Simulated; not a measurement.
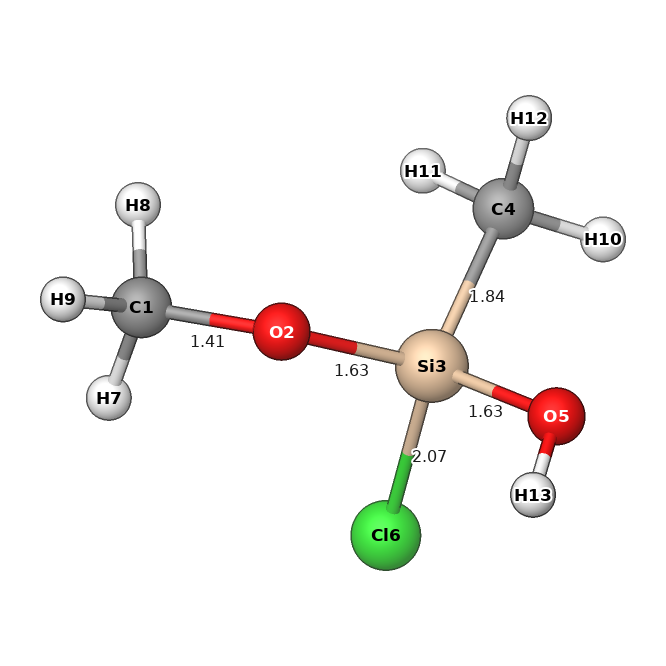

The numbers beside the sticks are distances in Å. Sticks don't show bond order. The computed structure is the end point of a PBE0-D4/def2-TZVP optimisation. No frequency run is at hand to confirm it as a minimum.

Question: Which of the marked bonds are single, double, triple or aromatic?

Answer: C1–O2 single; O2–Si3 single; Si3–C4 single; Si3–O5 single; Si3–Cl6 single.

Question: Give the structure as SMILES.

Answer: CO[Si@@](C)(O)Cl

Cost: the PBE0-D4/def2-TZVP relaxation behind this took 44 s of wall time on one NVIDIA H100 GPU, with 2 threads of AMD EPYC 7R13. Shared host and GPU; development build.
